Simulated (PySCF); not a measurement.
C₇H₄ClO (doublet)

```
atom    x (Å)    y (Å)    z (Å)
   O   3.0492  -0.3320   0.7986
   C   2.2591   0.1645   0.0401
   C   0.8035   0.0011   0.0924
   C   0.2360  -0.7981   1.1038
   C  -1.1111  -0.9289   1.1228
   C  -1.9609  -0.3388   0.2267
  Cl  -3.6675  -0.5445   0.3035
   C  -1.4043   0.4563  -0.7809
   C  -0.0354   0.6168  -0.8362
   H   2.5939   0.8133  -0.7943
   H   0.8913  -1.2718   1.8191
   H  -2.0542   0.9318  -1.4997
   H   0.3960   1.2309  -1.6135
```

Geometry: GFN2-xTB.

These are results of PySCF, UKS B3LYP, pcH-1 on C Cl H O, non-relativistic, mean-field spin-orbit, GIAO, not measurements.

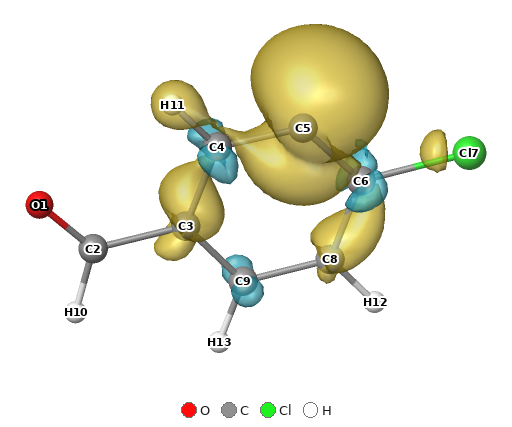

Figure 1. Isosurfaces of the spin density at +0.02 (yellow) and −0.02 e/Å³ (cyan), seen at a tilt.

Q: Describe the spin distribution.

A: The unpaired spin (1 electron) lies mostly on C5 (about 0.8), in electrons by Hirshfeld's partition.

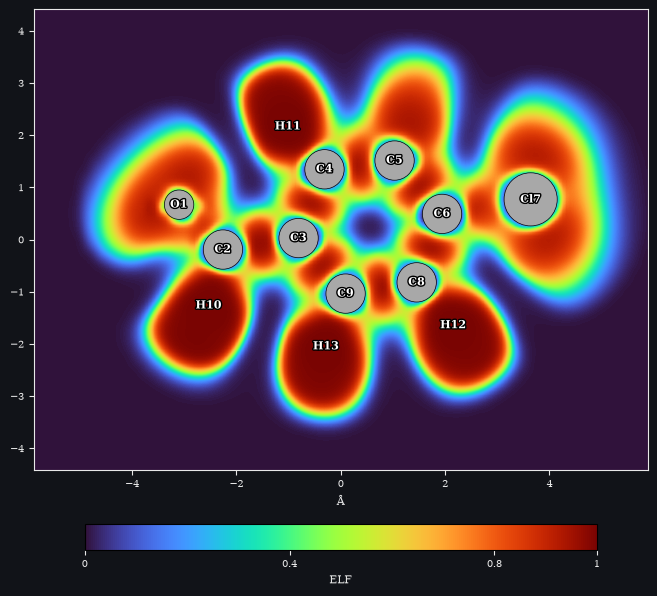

Figure 2. ELF on the molecular plane. Grey discs cover the atomic cores.

Q: Read the bonding off the picture.

A: The section cuts through O, C, Cl and H sites.
C–O (1.20 Å): the ELF peaks at about 0.85 between the atoms; a short, multiple covalent bond.
C–C (1.35 Å): the ELF peaks at about 0.95 between the atoms (a covalent bond).
C–Cl (1.72 Å): the ELF peaks at about 0.90 between the atoms: localised, covalent bonding.
C–H (1.08 Å): the ELF climbs to about 1 towards the hydrogen, as it does in any bond to H: an ordinary covalent bond to hydrogen.
C–C (1.39 Å): the ELF peaks at about 0.95 between the atoms: localised, covalent bonding.
The ELF also peaks beside Cl7, O1 and C5, away from the bonds: non-bonding electrons, paired or unpaired.

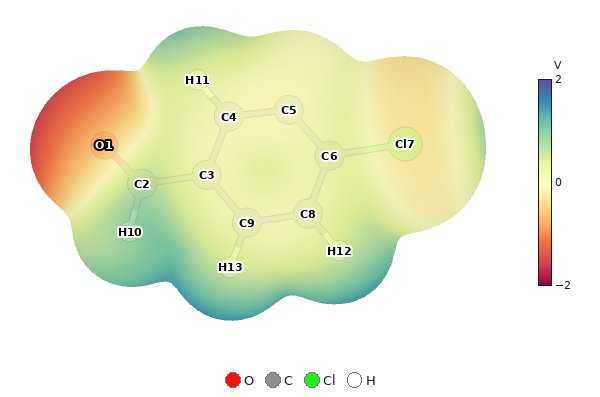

Figure 3. The electrostatic potential painted on the density surface at 0.002 e/bohr³, seen across its widest extent; red is negative and blue positive.

Q: Describe the electrostatic potential map.

A: The most negative region (about −1.5 V) lies over O1, the most positive (about +1.5 V) over H13. Cl7 shows a σ-hole: about +0.7 V at the tip opposite its bond, against about −0.2 V on its flanks. O1 is a likely acceptor of a hydrogen bond.

Time and hardware: the PySCF run behind this (13 atoms in its input) took 1.8 min on one thread of Arm Neoverse V1, with a peak memory of 1.1 GiB. The host was shared with other jobs.
